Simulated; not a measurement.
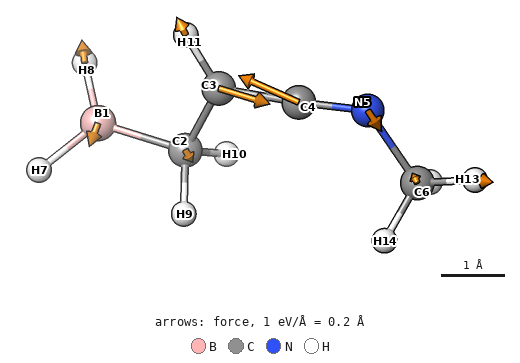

Starting geometry of C4H8BN (coarse preliminary run) with the computed forces as orange arrows. A ball-and-stick model, seen at a tilt.

The start comes from a force field.

Level of theory: RKS PBE-D4/def2-SVP.

Input file:
```yaml
crystal:
  periodic: [false, false, false]
  atoms:
    - {symbol: B, position_ang: [-2.684900, 0.751000, -0.250500]}
    - {symbol: C, position_ang: [-1.183900, 0.612300, 0.034400]}
    - {symbol: C, position_ang: [-0.693400, -0.663800, -0.557700]}
    - {symbol: C, position_ang: [0.669600, -0.975600, -0.399200]}
    - {symbol: N, position_ang: [1.822100, -1.303000, -0.266800]}
    - {symbol: C, position_ang: [2.730500, -0.408300, 0.474900]}
    - {symbol: H, position_ang: [-3.087400, 1.727200, -0.880700]}
    - {symbol: H, position_ang: [-3.472800, 0.024000, 0.141300]}
    - {symbol: H, position_ang: [-0.625800, 1.490900, -0.363000]}
    - {symbol: H, position_ang: [-1.026500, 0.618500, 1.159300]}
    - {symbol: H, position_ang: [-1.317800, -1.340600, -1.070100]}
    - {symbol: H, position_ang: [2.402900, -0.288600, 1.541000]}
    - {symbol: H, position_ang: [3.693300, -0.852800, 0.469800]}
    - {symbol: H, position_ang: [2.761200, 0.579700, -0.003800]}
basis:
  gaussian: {orbitals: def2-SVP}
hamiltonian: {xc: pbe, dispersion: d4}
relax: {f_tol: 0.03, max_steps: 200}
```

Command:
```bash
dft run in.yaml --threads 4 --pin off --events-out ev --progress --plain --max-ram 10444MiB
```

**Is this structure relaxed? If not, where do the atoms go?**

It isn't relaxed: the largest force vector, on C4, is 5.52 eV/Å. The final displacements have little in common with the starting forces (cosine between the two patterns 0.03). The energy falls by 169.2 kJ/mol in 17 accepted moves (21 points after the start). Largest force component: 5.4 eV/Å at the start, 0.019 eV/Å at the end. The line search rejected the trial steps at points 7, 10, 17, 18 of the run, counted from 0. The largest move after the best rigid fit is that of H11, 1.01 Å. By element the largest moves are H 1.01 Å, N 0.80 Å, C 0.44 Å, B 0.34 Å. Among the contacts that change: B1–H8 1.141 → 1.219 Å, C3–C4 1.407 → 1.330 Å, C3–H11 1.054 → 1.104 Å, C6–H13 1.060 → 1.110 Å. Bond angles that change, for instance: B1–C2–H10 108.6° → 89.2°, B1–C2–C3 109.0° → 121.3°, C4–N5–C6 118.6° → 125.6°. Among other motions, groups turn about N5–C6 by about 60°, C2–C3 by about 35°, B1–C2 by about 35°.

A run of the calculation behind this (14 atoms in its input) took 26 s on 4 threads of Arm Neoverse V2. The host was shared, and the program was a development build.
